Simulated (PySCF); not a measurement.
## Run report: P2H4, single-point calculation

P2H4, computed with HF/STO-3G, RHF (PySCF 2.14.0).

The geometry was optimised with PBE0-D4/def2-TZVP.

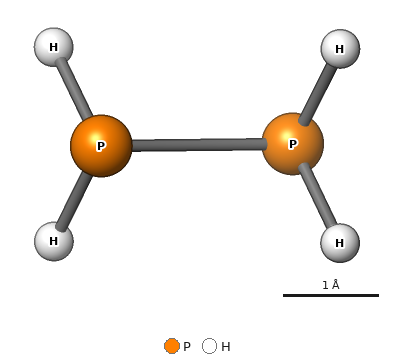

The input geometry (ball-and-stick view, seen at a tilt). Bond lengths as drawn: H–P 1.42 Å and P–P 2.23 Å.

Input (run.py)
```python
from pyscf import gto

mol = gto.Mole()
mol.atom = [
    ('P', (0.339538, -1.038522, -0.080397)),
    ('P', (-0.369286, 1.066489, 0.083769)),
    ('H', (-0.527154, -1.505061, 0.945961)),
    ('H', (-0.601210, -1.370115, -1.093883)),
    ('H', (0.493275, 1.531106, -0.946924)),
    ('H', (0.575372, 1.400769, 1.092783)),
]
mol.basis = 'sto-3g'
mol.verbose = 3
mol.charge = 0
mol.max_memory = 1860
mol.build()

mf = mol.RHF()
mf.conv_tol = 1e-10
mf.kernel()
if not mf.converged:
    mf = mf.newton().run(mf.mo_coeff, mf.mo_occ)

e_tot = mf.e_tot
print('Final energy', e_tot)
```

Launch command:
```bash
OMP_NUM_THREADS=1 python run.py
```

The program's output
```
converged SCF energy = -676.136224683415
Final energy -676.1362246834154
```

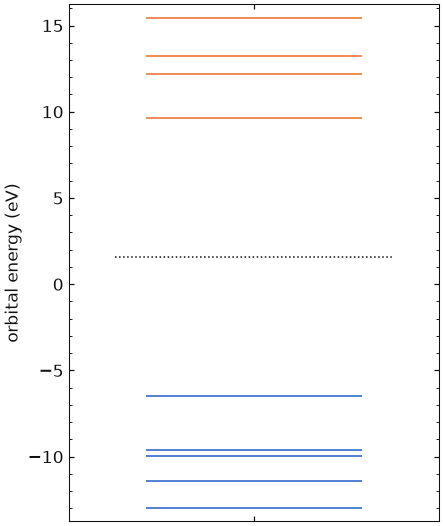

Orbital energies near the frontier; the dotted line parts filled from empty levels, and levels within 0.02 eV of each other stand side by side. Highest filled −6.51 eV, lowest empty 9.63 eV, 16.14 eV apart.

Key numbers

| quantity | value |
| --- | --- |
| outcome | converged |
| total energy | −676.136225 hartree |
| basis functions | 22 |
| HOMO | −6.51 eV |
| LUMO | 9.63 eV |
| dipole moment | 0.00 D |
| hardware | 1 thread of Arm Neoverse V1, 24 GiB of memory available, shared host |
| wall time | 0.85 s |
| peak memory | 0.12 GiB |
